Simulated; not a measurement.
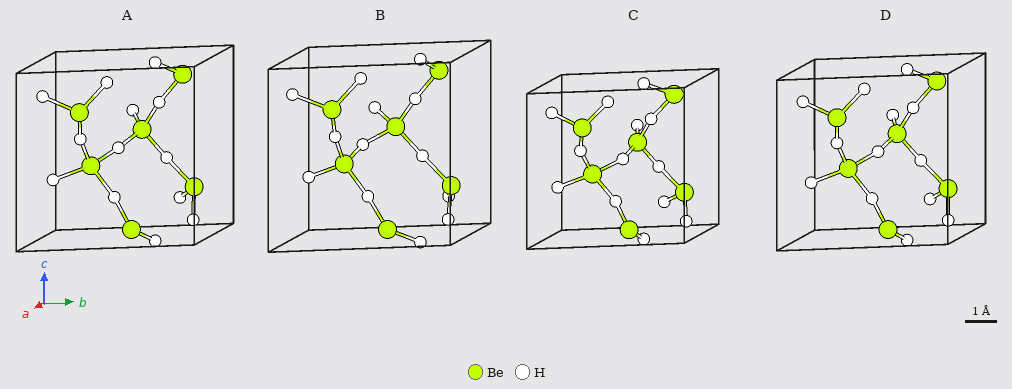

4 geometries from one relaxation of a crystal of BeH2 (a generated structure, set up in P6_122) (coarse preliminary run), in shuffled order. A ball-and-stick model of the cell of the calculation (origin shifted), seen slightly off an axis.

The calculation used DFT PBE, scalar-relativistic, plane waves, PAW. Settings: plane-wave cutoff 420 eV; k-point mesh 6 × 6 × 4; occupations gaussian; smearing width 0.1 eV; no spin polarisation; cell and atoms relaxed; force threshold 0.04 eV/Å; at most 70 steps.

Put them in the order of the run, from the start to the converged end.

Answer. C, D, A, B. They are steps 0, 2, 3, 9, at +464 meV per atom, +166 meV per atom, +75.0 meV per atom relative to the last. The energy falls by 464 meV per atom in 7 accepted moves (9 points after the start). Largest force component: 0.96 eV/Å at the start, 0.0056 eV/Å at the end. The pressure goes from 31.11 to 0.03 GPa. The SCF was repeated twice at an unchanged geometry on a basis and grid sized afresh for the cell, which shifted the energy by 11.7 meV per atom at most. The largest moves relative to the cell, 0.75 Å, are those of H atoms. By element the largest moves are H 0.75 Å, Be 0.03 Å. The drawn cell changes as follows: a = b 5.495 → 6.357 Å (+15.7 %), c 5.203 → 6.121 Å (+17.6 %); the volume changes by +57.4 %. Some distances before and after: Be–H 1.216 → 1.410 Å, Be–H 1.245 → 1.411 Å. Among the angles between lasting bonds that change: H–Be–H 156.5° → 99.1°, H–Be–H 83.4° → 110.5°, Be–H–Be 157.6° → 171.6°. The space group stays P6_122 (No. 178). Cost: 100 s on 1 thread of Arm Neoverse V1, on a shared host, peak memory 0.43 GiB.
